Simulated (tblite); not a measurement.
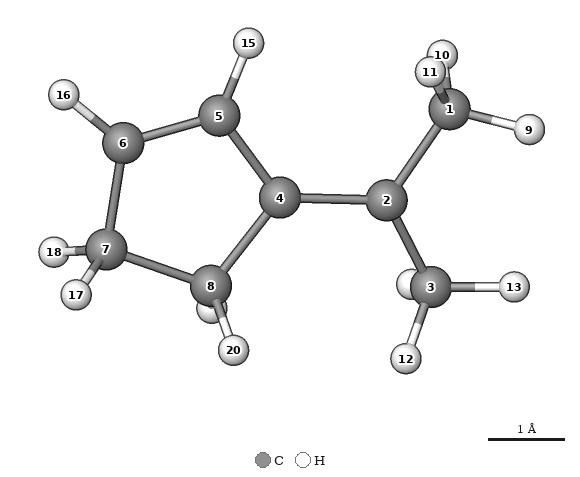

C₈H₁₂ (charge +1, multiplicity 2), before the relaxation. Style: ball-and-stick. Shown at a tilt.

These are results of GFN2-xTB geometry optimisation, gas phase (tblite), not measurements.

```xyz
20

C    -2.1449   -1.0874    0.4406
C    -1.2760    0.0311   -0.0418
C    -1.8938    1.1938   -0.7124
C     0.1628   -0.1176   -0.0187
C     0.9635   -1.2457    0.4238
C     2.2616   -0.9912    0.2644
C     2.5131    0.3730   -0.2994
C     1.1137    0.9568   -0.4802
H    -3.1508   -0.7197    0.6847
H    -2.2553   -1.8512   -0.3303
H    -1.7631   -1.5545    1.3476
H    -1.4184    2.1331   -0.4353
H    -2.9638    1.2956   -0.4328
H    -1.8410    1.0795   -1.8052
H     0.5526   -2.1575    0.8048
H     3.0546   -1.6818    0.5316
H     3.1049    0.9819    0.3993
H     3.0457    0.3030   -1.2491
H     0.9327    1.2001   -1.5324
H     0.9966    1.8694    0.1124
```

Predict the outcome.

Answer. The energy falls by 0.217 eV in 114 geometry steps. H14 moves most after the best rigid fit: 0.82 Å. By element the largest moves are H 0.82 Å, C 0.12 Å. Near-neighbour distances that change, for instance: C2–C4 1.447 → 1.393 Å, C4–C5 1.452 → 1.419 Å, C5–C6 1.332 → 1.363 Å, C1–C2 1.496 → 1.474 Å. Among the angles between lasting bonds that change: H17–C7–H18 109.0° → 104.8°, H9–C1–H11 106.2° → 109.9°, C2–C3–H12 112.4° → 109.0°. Among other motions, torsion angles change about C2–C3 by about 45°.

History of the run:

| step | E − E(0), eV |
| --- | --- |
| 0 | 0.0000 |
| 1 | -0.1059 |
| 2 | -0.1355 |
| 3 | -0.1589 |
| 4 | -0.1724 |
| 5 | -0.1786 |
| 6 | -0.1856 |
| 7 | -0.1898 |
| 8 | -0.1920 |
| 9 | -0.1933 |
| 10 | -0.1945 |
| 15 | -0.1968 |
| 21 | -0.1980 |
| 26 | -0.1983 |
| 32 | -0.1987 |
| 37 | -0.1990 |
| 43 | -0.1993 |
| 48 | -0.1996 |
| 54 | -0.2010 |
| 59 | -0.2021 |
| 65 | -0.2026 |
| 70 | -0.2032 |
| 76 | -0.2064 |
| 81 | -0.2007 |
| 87 | -0.2136 |
| 92 | -0.2147 |
| 98 | -0.2156 |
| 103 | -0.2162 |
| 109 | -0.2168 |
| 114 | -0.2170 |

Final geometry:

```xyz
20

C    -2.1066   -1.0427    0.4873
C    -1.2364    0.0017   -0.0812
C    -1.8912    1.1809   -0.6740
C     0.1516   -0.1131   -0.0638
C     0.9023   -1.2083    0.4367
C     2.2375   -0.9785    0.2867
C     2.4932    0.3299   -0.3321
C     1.1031    0.9148   -0.5876
H    -3.0678   -0.6301    0.7876
H    -2.3165   -1.7893   -0.2863
H    -1.6523   -1.5684    1.3228
H    -2.0037    1.9509    0.0965
H    -2.8957    0.9398   -1.0161
H    -1.3171    1.6250   -1.4832
H     0.4808   -2.1000    0.8635
H     3.0239   -1.6540    0.5758
H     3.1042    0.9593    0.3235
H     3.0853    0.2210   -1.2467
H     0.9374    1.0967   -1.6524
H     0.9628    1.8751   -0.0856
```

After the run, drawn alike:

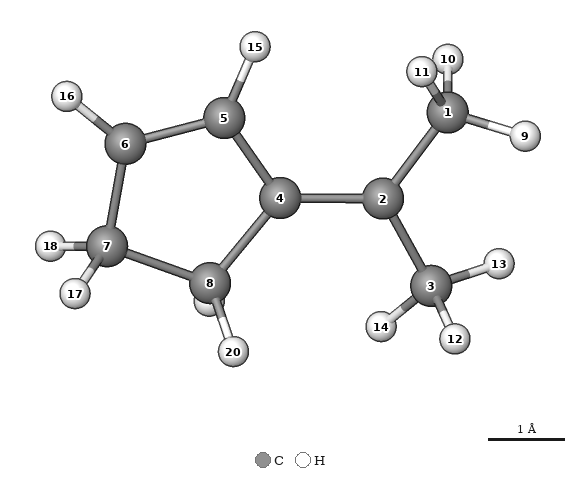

Run time: the GFN2-xTB geometry optimisation behind this (20 atoms in its input) took 0.94 s on one thread of Intel Xeon at 2.7 GHz, with a peak memory of 0.18 GiB. The host was shared with other jobs, which can slow a run.
